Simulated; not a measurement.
# K on Ni(100): change of the work function, part 4 of 5

How does one ordered layer of K (hollow site) change the work function of Ni(100), and what dipole does each adsorbate carry?

Plane-wave DFT, PBE, built-in PAW.

So far, work function, upper face (eV): step 2 (the clean slab) 4.88; step 3 (the covered slab) 1.84; step 5 (the slab at 0.25 ML, atoms frozen) 1.84; step 6 (the substrate of the 0.25 ML cell alone) 4.88.

**7. The adsorbate layer of the 0.25 ML cell alone**

System of this step: K/Ni(100), adsorbate layer alone, atoms held. The cell holds 1 atom: 1 K. Its edges and angles: a = 4.978 Å, b = 4.978 Å, c = 26.184 Å, α = 90.0°, β = 90.0°, γ = 90.0°. Vacuum lies along c.

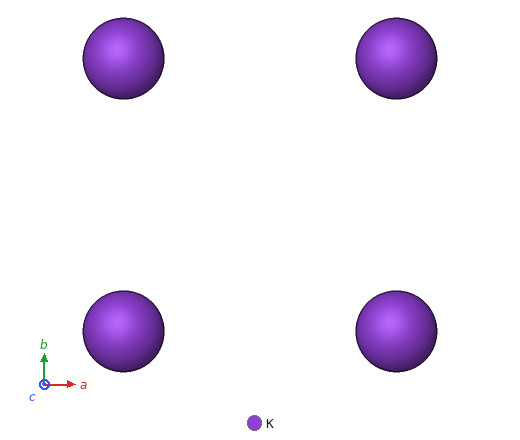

The cell of this step (potassium purple). 2×2×1 cells are drawn.

The third part; a free layer of atoms may carry a moment, so spin is on.

Input file input.yaml:

```yaml
crystal:
  lattice:
    - [4.9780317396, 0.0, 0.0]
    - [0.0, 4.9780317396, 0.0]
    - [0.0, 0.0, 26.183726464]
  atoms:
    - { symbol: K, position: [0.25, 0.25, 0.6470750913], spin: 1.0 }
magnetization:
  spin_polarized: true
kpoints:
  mp_grid: { grid: [6, 6, 1] }
hamiltonian:
  xc: pbe
scf:
  occupations: { method: fermi_dirac, width: 0.1 }
  convergence: { dr2_threshold: 1.0e-08 }
efield:
  axis: 3
  dipole_correction: true
  ramp_position: 0.97
  ramp_width: 0.06
output:
  write_potential: true
  write_density: true
  volumetric_format: npy
```

On the command line:

```console
$ dft run input.yaml --threads 4 --pin off --max-ram 12288MiB --backend cpu --events-out ev --progress --plain --runs-dir out
```

Numbers of over 12 decimals in the logs are rounded to 6 here.

The log of the run:

```text
[...]
Crystal: 1 atoms, lattice volume = 648.854 Å³
Basis set: ecut = 420 eV, 12731 PW (Γ)
Bands: 9, of which v1, the nominal top of the filled ones, is band 5 counted from 1 (4 counted from 0)
Symmetry: 8 space group operations
k-points: 10 of 36
[...]
Starting moments: Σ|m| = 1 μB on 1 of 1 site
[...]
SCF iter   2: F=—  HF=-1537.333952 eV  |F-HF|=—  |Δ(HF+E_count)|=   1.04e-1  Δρ=6.11e-3 (↑6.11e-3 ↓5.75e-3)  dr2=2.05e-2  dr2_m=2.08e-1  M=0.068 μB ∫|m|=0.080 μB  β_m=0.30  ethr=3.63e-4  p=0.000 e·Å  D=1.47e-6 V/Å  ΔV_dip=-0.00 eV  dr2_dipole=5.81e-11  V_vac-E_F(+/−)=2.67/2.67 eV  ⟨swp⟩=2.2  Hψ=234  notcnv=0  κ⁻¹=1.0e0(r=1)
[...]
spin=Collinear: Resta preconditioning applied to the charge; magnetization (m = ρ↑ − ρ↓) channel mixes plain (no charge-response kernel on spin).
SCF iter   3: F=—  HF=-1537.389335 eV  |F-HF|=—  |Δ(HF+E_count)|=   5.54e-2  Δρ=4.35e-3 (↑4.07e-3 ↓4.35e-3)  dr2=3.88e-3  dr2_m=1.05e-1  M=0.054 μB ∫|m|=0.063 μB  β_m=0.30  ethr=2.27e-4  p=-0.000 e·Å  D=-1.40e-6 V/Å  ΔV_dip=0.00 eV  dr2_dipole=1.36e-10  V_vac-E_F(+/−)=2.61/2.61 eV  ⟨swp⟩=2.5  Hψ=283  notcnv=0  κ⁻¹=1.3e-2(r=2)
[...]
SCF iter   8: F=—  HF=-1537.441564 eV  |F-HF|=—  |Δ(HF+E_count)|=   1.72e-3  Δρ=7.76e-4 (↑7.76e-4 ↓7.76e-4)  dr2=3.99e-9  dr2_m=3.58e-3  M=0.021 μB ∫|m|=0.022 μB  β_m=0.37  ethr=1.11e-10  p=0.000 e·Å  D=2.41e-6 V/Å  ΔV_dip=-0.00 eV  dr2_dipole=9.53e-13  V_vac-E_F(+/−)=2.52/2.52 eV  ⟨swp⟩=5.5  Hψ=1217  notcnv=0
[...]
spin-set hold released at iteration 8 (site moments contracting): the magnetisation degrees of freedom join the quasi-Newton model from the next iteration; the mixer history was flushed
SCF iter   9: F=—  HF=-1537.442602 eV  |F-HF|=—  |Δ(HF+E_count)|=   1.04e-3  Δρ=5.05e-4 (↑5.05e-4 ↓5.05e-4)  dr2=3.45e-9  dr2_m=1.52e-3  M=0.017 μB ∫|m|=0.018 μB  β_m=0.70  ethr=4.43e-11  p=0.000 e·Å  D=2.24e-6 V/Å  ΔV_dip=-0.00 eV  dr2_dipole=2.26e-14  V_vac-E_F(+/−)=2.52/2.52 eV  ⟨swp⟩=7.7  Hψ=1038  notcnv=0  κ⁻¹=1.0e0(r=1)
density mixer auto → broyden: gapped, with many states about μ (density of states about μ 0.81 of a free-electron gas's, 22 screened modes)
SCF iter  10: F=—  HF=-1537.443404 eV  |F-HF|=—  |Δ(HF+E_count)|=   8.02e-4  Δρ=1.29e-5 (↑1.29e-5 ↓1.29e-5)  dr2=1.69e-9  dr2_m=9.90e-7  M=0.006 μB ∫|m|=0.006 μB  β_m=0.63  ethr=3.84e-11  p=0.000 e·Å  D=2.17e-6 V/Å  ΔV_dip=-0.00 eV  dr2_dipole=2.75e-14  V_vac-E_F(+/−)=2.53/2.53 eV  ⟨swp⟩=7.7  Hψ=1047  notcnv=0  κ⁻¹=1.1e-4(r=2)
[...]
SCF iter  14: F=-1537.443424 eV  HF=-1537.443424 eV  |F-HF|=1.41e-10  |Δ(HF+E_count)|=   5.13e-9  Δρ=2.82e-8 (↑2.81e-8 ↓2.82e-8)  dr2=2.32e-13  dr2_m=4.70e-12  M=0.000 μB ∫|m|=0.000 μB  ethr=1.00e-12  p=0.000 e·Å  D=2.21e-6 V/Å  ΔV_dip=-0.00 eV  dr2_dipole=4.02e-16  V_vac-E_F(+/−)=2.53/2.53 eV  ⟨swp⟩=2.5  Hψ=360  notcnv=0
SCF 1 converged in 14 iterations: F = -1537.443424 eV  dr2 = 2.32e-13
[...]
WARN: the starting moments were not kept: the SCF closed with an absolute magnetisation of 3.0e-6 μB, where they sum to 1 μB in size (1 site). That is at most 0.1 of that sum. Measured as dr2_m measures the in/out step, that magnetisation stands 4.7e-13 eV from none, at or under the dr2_threshold of 1.0e-8 eV: it is no larger than a step whose dr2_m would equal this threshold. The system may hold no moment; this SCF  [...]
[...]
this state was not tested for a lower state beside it, because the mixer in use, unlike msr1, does not test its closes by its own steps (another_mixer; see scf.mixing.algorithm and scf.lower_state_search)
SCF converged after 14 iterations
Magnetization: 0.0000 μB (4.5000 up, 4.5000 down)
Absolute magnetization: 0.0000 μB (∫|ρ↑−ρ↓|, with the PAW one-centre terms)
[...]
Per-site moments (μB) at R_I (Å): [(2.023055283067093e-7, 2.053438092585)]
Free energy (F): -1537.443424 eV
[...]
Internal energy: -1537.406496 eV  (E = F + TS)
E sigma→0 (E₀):  -1537.424960 eV
Entropy (-TS):   -0.036929 eV (-36.929 meV/atom)
Fermi energy:    -1.988589 eV
Dipole field:    D = 0.000002 V/Å  (p = 0.000008 e·Å, saw-weighted, corrected)
Work function:   Φ+ = 2.5255 eV   Φ− = 2.5256 eV
[...]
--- Band table (eV; the first three rows and the last of 20) ---
[...]
```

Wall time 7.5 s (4 threads of Arm Neoverse V1, shared host); peak memory 0.75 GiB; 28 s of CPU time.

This step gave:

* energy at zero smearing: -1537.4250 eV
* work function, upper face: 2.525 eV
* dipole along the normal: 7.87e-6 e·Å

At this spacing and smearing the free layer keeps no moment.

**8. Density difference at 0.25 ML**

This step: plane-wave DFT, PBE, built-in PAW; density difference on adsorption.

The densities of the parts are taken from that of the whole and averaged over planes; the first moment of what is left gives the step in the potential.

Numbers from this step:

- largest charge moved: 0.009282 e/Å²
- potential step from the moved charge: -3.056 eV

Planar mean, whole system less its parts. Electron density difference against z:

```csv
z (Å),electron density difference (e/Å³)
4,1.1e-7
6,5.3e-6
8,1.7e-5
10,5.5e-5
12,-1.7e-4
14,-0.00281
16,0.00334
18,-0.00311
20,-1.8e-4
22,4.6e-5
24,4.7e-6
26,4.6e-7
```

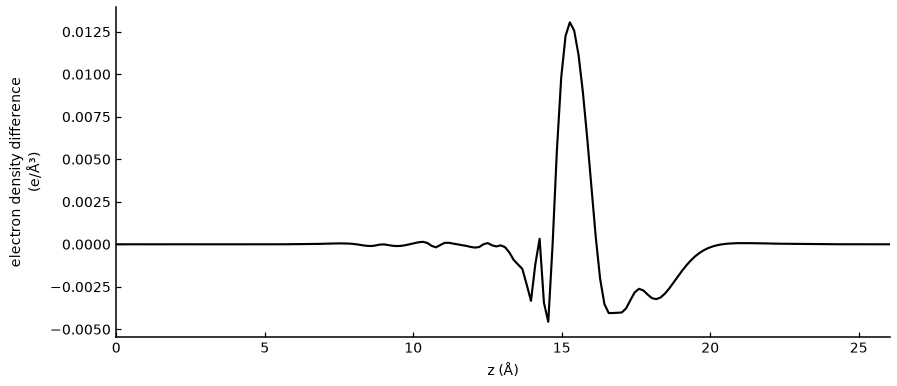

Electron density difference, plotted against z.

Planar mean, whole system less its parts. Electrons moved below z against z:

```
z (Å)  electrons moved below z (e/Å²)
    4                          6.2e-8
    6                          3.2e-6
    8                          6.4e-5
   10                         -3.4e-5
   12                         -5.2e-5
   14                        -0.00160
   16                         0.00922
   18                         0.00314
   20                         -1.1e-4
   22                         -4.1e-5
   24                         -3.0e-6
   26                          7.7e-8
```

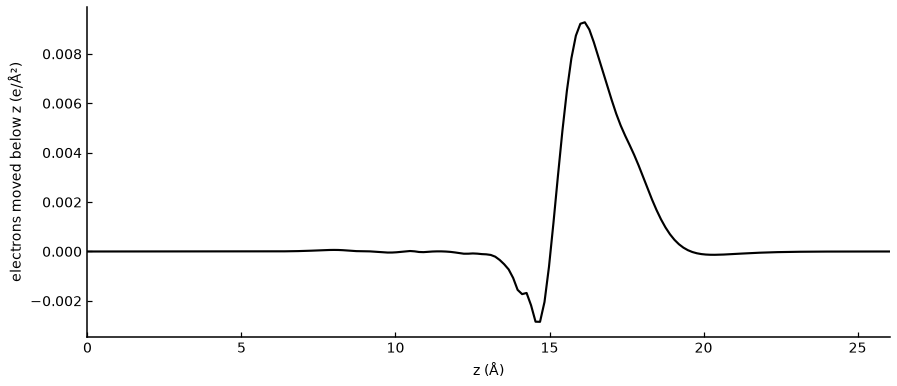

Electrons moved below z, plotted against z.

**9. A changed input**

This step: plane-wave DFT, PBE, built-in PAW.

System of this step: KNi16 (K/Ni(100)). The cell holds 17 atoms: 16 Ni and 1 K. Cell: a = 4.978 Å, b = 4.978 Å, c = 26.184 Å, α = 90.0°, β = 90.0°, γ = 90.0°. Vacuum lies along c.

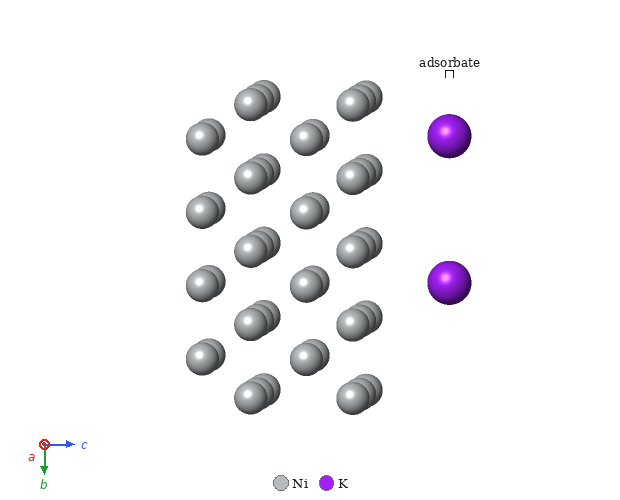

The cell of this step (nickel light grey, potassium purple). 1×2×1 cells are drawn. Some periodic images of atoms are drawn too.

A run with a changed input: it repeats the earlier run at 0.25 ML with scf.mixing.algorithm to broyden, scf.mixing.beta to 0.7, scf.mixing.ndim to 8, scf.eigensolver.kind to davidson and basis.precision to f64; its output block differs too.

Input file input.yaml:

```yaml
crystal:
  lattice:
    - [4.9780317396, 0.0, 0.0]
    - [0.0, 4.9780317396, 0.0]
    - [0.0, 0.0, 26.183726464]
  atoms:
    - { symbol: Ni, position: [0.25, 0.25, 0.3437249473], spin: 0.76 }
    - { symbol: Ni, position: [0.0, 0.0, 0.4109422704], spin: 0.69 }
    - { symbol: Ni, position: [0.25, 0.25, 0.4790054992], spin: 0.7 }
    - { symbol: Ni, position: [0.0, 0.0, 0.5436820319], spin: 0.76 }
    - { symbol: Ni, position: [0.25, 0.75, 0.3437249473], spin: 0.76 }
    - { symbol: Ni, position: [0.0, 0.5, 0.4109422704], spin: 0.69 }
    - { symbol: Ni, position: [0.25, 0.75, 0.4790054992], spin: 0.7 }
    - { symbol: Ni, position: [0.0, 0.5, 0.5436820319], spin: 0.76 }
    - { symbol: Ni, position: [0.75, 0.25, 0.3437249473], spin: 0.76 }
    - { symbol: Ni, position: [0.5, 0.0, 0.4109422704], spin: 0.69 }
    - { symbol: Ni, position: [0.75, 0.25, 0.4790054992], spin: 0.7 }
    - { symbol: Ni, position: [0.5, 0.0, 0.5436820319], spin: 0.76 }
    - { symbol: Ni, position: [0.75, 0.75, 0.3437249473], spin: 0.76 }
    - { symbol: Ni, position: [0.5, 0.5, 0.4109422704], spin: 0.69 }
    - { symbol: Ni, position: [0.75, 0.75, 0.4790054992], spin: 0.7 }
    - { symbol: Ni, position: [0.5, 0.5, 0.5436820319], spin: 0.76 }
    - { symbol: K, position: [0.25, 0.25, 0.6562750527] }
magnetization:
  spin_polarized: true
kpoints:
  mp_grid: { grid: [6, 6, 1] }
hamiltonian:
  xc: pbe
scf:
  occupations: { method: fermi_dirac, width: 0.1 }
  convergence: { dr2_threshold: 1.0e-08 }
  mixing: { algorithm: broyden, beta: 0.7, ndim: 8 }
  eigensolver: { kind: davidson }
efield:
  axis: 3
  dipole_correction: true
  ramp_position: 0.97
  ramp_width: 0.06
relax:
  f_tol: 0.02
  max_steps: 60
  constraints: [{ sites: [0, 1, 4, 5, 8, 9, 12, 13] }]
output:
  bader: true
  dos: { projected: true, e_range: [-8, 4] }
  write_potential: true
  write_density: true
  volumetric_format: npy
basis:
  precision: f64
```

The log of the run:

```text
[...]
Crystal: 17 atoms, lattice volume = 648.854 Å³
Basis set: ecut = 420 eV, 12731 PW (Γ), exchange–correlation on 72×72×360 points (8 copies of the dense FFT grid, shifted against one another)
Bands: 186, of which v1, the nominal top of the filled ones, is band 149 counted from 1 (148 counted from 0)
Symmetry: 8 space group operations
k-points: 10 of 36
[...]
Starting moments: Σ|m| = 11.64 μB on 16 of 17 sites
[...]
SCF iter  28: F=-94967.762171 eV  HF=-94967.762171 eV  |F-HF|=1.25e-9  |Δ(HF+E_count)|=  1.02e-10  Δρ=4.40e-7 (↑1.92e-7 ↓4.40e-7)  dr2=2.33e-9  dr2_m=1.16e-10  M=10.722 μB ∫|m|=12.271 μB  ethr=7.74e-12 (applied; sched 2.07e-12)  p=0.394 e·Å  D=1.10e-1 V/Å  ΔV_dip=-2.88 eV  dr2_dipole=1.35e-10  V_vac-E_F(+/−)=2.02/4.90 eV  ⟨swp⟩=2.5  Hψ=6855  notcnv=0
SCF 1 converged in 28 iterations: F = -94967.762171 eV  dr2 = 2.33e-9
  Residual-converged pass: ⟨swp⟩=5.8  Hψ=14735  notcnv=0  max |occ|·‖R‖ = 1.0e-8 eV (tolerance 1.0e-8 eV)  dr2=2.28e-9  dr2_m=1.23e-10  dr2_onsite=4.54e-10  max |Δocc| = 5.1e-9
[...]
relax step   1: F+E_penalty+E_count = -94967.76217110 eV  Δ(F+E_penalty+E_count) = +0.000e0 eV  max|allowed force component| = 3.728e-1 eV/Å  Δτ_max = 0.0000 Å  (28 SCF iters, accepted)
[...]
SCF iter   5: F=—  HF=-94967.785217 eV  |F-HF|=—  |Δ(HF+E_count)|=   8.62e-5  Δρ=4.53e-5 (↑3.57e-5 ↓4.53e-5)  dr2=2.72e-5  dr2_m=3.30e-6  M=10.703 μB ∫|m|=12.253 μB  β_m=1.00  ethr=8.09e-9  p=0.400 e·Å  D=1.12e-1 V/Å  ΔV_dip=-2.92 eV  dr2_dipole=1.56e-6  V_vac-E_F(+/−)=1.98/4.90 eV  ⟨swp⟩=2.5  Hψ=15932  notcnv=0  κ⁻¹=5.5e-3(r=4)
eigensolver tolerance schedule calibrated: the retry pair's looser diagonalisation under-reported the residual by θ = 0.12 (0.11/decade); ethr = c·dr2/N_el runs at the constant in force after the calibration composes with the one it found (an armed cap, an earlier calibration), c = 7.8e-2
SCF iter   6: F=—  HF=-94967.785214 eV  |F-HF|=—  |Δ(HF+E_count)|=   2.95e-6  Δρ=1.93e-5 (↑1.93e-5 ↓5.71e-6)  dr2=2.70e-6  dr2_m=3.52e-7  M=10.704 μB ∫|m|=12.253 μB  β_m=1.00  ethr=7.14e-9  p=0.400 e·Å  D=1.12e-1 V/Å  ΔV_dip=-2.92 eV  dr2_dipole=7.86e-8  V_vac-E_F(+/−)=1.98/4.90 eV  ⟨swp⟩=4.0  Hψ=8489  notcnv=0  κ⁻¹=2.7e-4(r=5)
[...]
SCF iter  14: F=-94967.785215 eV  HF=-94967.785215 eV  |F-HF|=3.64e-9  |Δ(HF+E_count)|=   1.32e-9  Δρ=3.26e-7 (↑9.91e-8 ↓3.26e-7)  dr2=2.88e-9  dr2_m=8.13e-11  M=10.703 μB ∫|m|=12.253 μB  ethr=7.74e-12 (applied; sched 1.00e-12)  p=0.400 e·Å  D=1.12e-1 V/Å  ΔV_dip=-2.92 eV  dr2_dipole=2.68e-10  V_vac-E_F(+/−)=1.97/4.90 eV  ⟨swp⟩=2.5  Hψ=6858  notcnv=0
SCF 2 converged in 14 iterations: F = -94967.785215 eV  dr2 = 2.88e-9
[...]
relax step   2: F+E_penalty+E_count = -94967.78521472 eV  Δ(F+E_penalty+E_count) = -2.304e-2 eV  max|allowed force component| = 2.972e-1 eV/Å  Δτ_max = 0.0628 Å  (14 SCF iters, accepted)
SCF iter   1: F=—  HF=-94967.821980 eV  |F-HF|=—  |Δ(HF+E_count)|=         —  Δρ=1.22e-3 (↑8.46e-4 ↓1.22e-3)  dr2=5.35e-2  dr2_m=3.28e-3  M=10.621 μB ∫|m|=12.179 μB  β_m=1.00  ethr=1.59e-4  p=0.400 e·Å  D=1.12e-1 V/Å  ΔV_dip=-2.92 eV  dr2_dipole=1.53e-3  V_vac-E_F(+/−)=1.99/4.91 eV  ⟨swp⟩=8.3  Hψ=10648  notcnv=0  defer=6
[...]
SCF iter  15: F=-94967.815684 eV  HF=-94967.815684 eV  |F-HF|=1.76e-9  |Δ(HF+E_count)|=   1.54e-9  Δρ=2.75e-7 (↑1.09e-7 ↓2.75e-7)  dr2=8.22e-10  dr2_m=5.88e-11  M=10.629 μB ∫|m|=12.178 μB  ethr=7.76e-12 (applied; sched 3.64e-12)  p=0.421 e·Å  D=1.17e-1 V/Å  ΔV_dip=-3.08 eV  dr2_dipole=2.78e-11  V_vac-E_F(+/−)=1.82/4.90 eV  ⟨swp⟩=2.5  Hψ=6858  notcnv=0
SCF 3 converged in 15 iterations: F = -94967.815684 eV  dr2 = 8.22e-10
[...]
relax step   3: F+E_penalty+E_count = -94967.81568424 eV  Δ(F+E_penalty+E_count) = -3.047e-2 eV  max|allowed force component| = 3.501e-2 eV/Å  Δτ_max = 0.1949 Å  (15 SCF iters, accepted)
SCF iter   1: F=—  HF=-94967.816252 eV  |F-HF|=—  |Δ(HF+E_count)|=         —  Δρ=1.88e-4 (↑1.29e-4 ↓1.88e-4)  dr2=1.47e-3  dr2_m=6.91e-5  M=10.637 μB ∫|m|=12.185 μB  β_m=1.00  ethr=1.65e-6  p=0.421 e·Å  D=1.17e-1 V/Å  ΔV_dip=-3.08 eV  dr2_dipole=1.13e-4  V_vac-E_F(+/−)=1.82/4.90 eV  ⟨swp⟩=5.2  Hψ=9553  notcnv=0  defer=1
[...]
SCF iter  11: F=-94967.816131 eV  HF=-94967.816131 eV  |F-HF|=6.17e-9  |Δ(HF+E_count)|=   5.85e-9  Δρ=5.86e-7 (↑1.65e-7 ↓5.86e-7)  dr2=5.81e-9  dr2_m=2.89e-10  M=10.635 μB ∫|m|=12.184 μB  ethr=7.76e-12 (applied; sched 1.00e-12)  p=0.419 e·Å  D=1.17e-1 V/Å  ΔV_dip=-3.06 eV  dr2_dipole=2.58e-11  V_vac-E_F(+/−)=1.84/4.90 eV  ⟨swp⟩=2.5  Hψ=6862  notcnv=0
SCF 4 converged in 11 iterations: F = -94967.816131 eV  dr2 = 5.81e-9
[...]
relax step   4: F+E_penalty+E_count = -94967.81613126 eV  Δ(F+E_penalty+E_count) = -4.470e-4 eV  max|allowed force component| = 1.105e-2 eV/Å  Δτ_max = 0.0167 Å  (11 SCF iters, accepted)
[...]
SCF converged after 11 iterations
Stability not checked: this state was not tested for a lower state beside it, because the mixer in use, unlike msr1, does not test its closes by its own steps (another_mixer; see scf.mixing.algorithm and scf.lower_state_search)
Magnetization: 10.6349 μB (153.8174 up, 143.1826 down)
Absolute magnetization: 12.1951 μB (∫|ρ↑−ρ↓|, with the PAW one-centre terms)
[...]
Per-site moments (μB) at R_I (Å): [(0.764225, 1.026719), (0.692895, 1.026719), (0.687833, 1.010914), (0.685180, 1.010243), (0.765924, 1.026719), (0.692895, 1.026719), (0.679120, 1.010243), (0.685180, 1.010243), (0.765924, 1.026719), (0.692895, 1.026719), (0.679120, 1.010243), (0.685180, 1.010243), (0.764332, 1.026719), (0.692895, 1.026719), (0.679011, 1.010843), (0.685180, 1.010243), (-0.00955846, 1.329941)]
Free energy (F): -94967.816131 eV
[...]
Internal energy: -94966.862349 eV  (E = F + TS)
E sigma→0 (E₀):  -94967.339240 eV
Entropy (-TS):   -0.953782 eV (-56.105 meV/atom)
Fermi energy:    2.951999 eV
Dipole field:    D = 0.116863 V/Å  (p = 0.419046 e·Å, saw-weighted, corrected)
Work function:   Φ+ = 1.8398 eV   Φ− = 4.8998 eV
[...]
--- Forces (eV/Å), atoms counted from 1 ---
  atom   1  Ni     0.00000000     0.00000000     0.32943083
  atom   2  Ni     0.01200544     0.01200544    -0.32528389
  atom   3  Ni     0.00000000     0.00000000     0.00929338
  atom   4  Ni    -0.00437994    -0.00437994    -0.00031398
  atom   5  Ni     0.00000000     0.00000000     0.32544004
  atom   6  Ni     0.01200544    -0.01200544    -0.32528389
  atom   7  Ni    -0.00000000     0.00000000     0.00111464
  atom   8  Ni    -0.00437994     0.00437994    -0.00031398
  atom   9  Ni     0.00000000     0.00000000     0.32544004
  atom  10  Ni    -0.01200544     0.01200544    -0.32528389
  atom  11  Ni     0.00000000     0.00000000     0.00111464
  atom  12  Ni     0.00437994    -0.00437994    -0.00031398
  atom  13  Ni     0.00000000     0.00000000     0.32879196
  atom  14  Ni    -0.01200544    -0.01200544    -0.32528389
  atom  15  Ni    -0.00000000     0.00000000    -0.01104850
  atom  16  Ni     0.00437994     0.00437994    -0.00031398
  atom  17  K      0.00000000     0.00000000    -0.00720975
  max |Σ_I F_I| component: 2.42e-5 eV/Å
--- Band table (eV; the first three rows and the last of 20) ---
  k-point 0 ↑: bands = [... 145 lower, 2.4004, 2.4053, 2.4053, 2.4847, 2.5145, 2.7551, 2.7754, 3.2414, ... 33 higher]
  k-point 1 ↑: bands = [... 145 lower, 2.3614, 2.3730, 2.3960, 2.4144, 2.4333, 2.6150, 2.6370, 2.7412, ... 33 higher]
  k-point 2 ↑: bands = [... 145 lower, 2.2834, 2.3381, 2.3406, 2.3410, 2.3836, 2.4297, 2.4317, 2.4540, ... 33 higher]
  k-point 9 ↓: bands = [... 145 lower, 2.7732, 2.7773, 2.7804, 3.2306, 3.2306, 3.2319, 3.2368, 3.3349, ... 33 higher]
--- Relaxed structure (4 steps of the walk, 4 accepted, 0 SCFs on fresh bases) ---
  F+E_penalty+E_count = -94967.81613126 eV   max|allowed force component| = 1.105e-2 eV/Å
  atoms:
    - { symbol: Ni, position: [0.25, 0.25, 0.343725] }
    - { symbol: Ni, position: [0.0, 0.0, 0.4109422704] }
    - { symbol: Ni, position: [0.25, 0.25, 0.479277] }
    - { symbol: Ni, position: [-0.00110389, -0.00110389, 0.544100] }
    - { symbol: Ni, position: [0.25, 0.750000, 0.343725] }
    - { symbol: Ni, position: [0.0, 0.5, 0.4109422704] }
    - { symbol: Ni, position: [0.25, 0.750000, 0.479059] }
    - { symbol: Ni, position: [-0.00110389, 0.501104, 0.544100] }
    - { symbol: Ni, position: [0.750000, 0.25, 0.343725] }
    - { symbol: Ni, position: [0.5, 0.0, 0.4109422704] }
    - { symbol: Ni, position: [0.750000, 0.25, 0.479059] }
    - { symbol: Ni, position: [0.501104, -0.00110389, 0.544100] }
    - { symbol: Ni, position: [0.750000, 0.750000, 0.343725] }
    - { symbol: Ni, position: [0.5, 0.5, 0.4109422704] }
    - { symbol: Ni, position: [0.750000, 0.750000, 0.478674] }
    - { symbol: Ni, position: [0.501104, 0.501104, 0.544100] }
    - { symbol: K, position: [0.25, 0.25, 0.647075] }
--- Bader charges: 17 sites ---
  site symbol  charge [e]  shift [e]    m [muB]
     0     Ni     -0.0154     0.0001     0.7247
     1     Ni      0.0144     0.0000     0.6536
     2     Ni      0.0117     0.0000     0.6481
     3     Ni     -0.1588     0.0000     0.6370
     4     Ni     -0.0149     0.0001     0.7264
     5     Ni      0.0144     0.0000     0.6536
     6     Ni      0.0080     0.0000     0.6394
     7     Ni     -0.1588     0.0000     0.6370
     8     Ni     -0.0149     0.0001     0.7264
     9     Ni      0.0144     0.0000     0.6536
    10     Ni      0.0081     0.0000     0.6394
    11     Ni     -0.1588     0.0000     0.6370
    12     Ni     -0.0146     0.0000     0.7246
    13     Ni      0.0144     0.0000     0.6536
    14     Ni      0.0071     0.0000     0.6396
    15     Ni     -0.1589     0.0000     0.6370
    16      K      0.6027     0.0000     0.0037
  estimated error of the sums over rays = 4.1e-4 e
```

It took 19 min on 4 threads; peak memory 3.9 GiB; 77 min of CPU time.

(Continued in part 5 of 5.)

[Logs are printed without paths, hosts, clocks, repeated set-up lines and the standing remarks that a program may print on its own settings, such as how far it seeks lower states.]

[Hosts, paths, dates, database ids (printed as entryN), source tags and the programs' standing remarks are cut or masked in the printed files.]

[Maps of the electrostatic potential energy from the program leave out the sawtooth potential of an applied field or a dipole correction, so their vacuum need not be flat; planar profiles and work functions include it.]
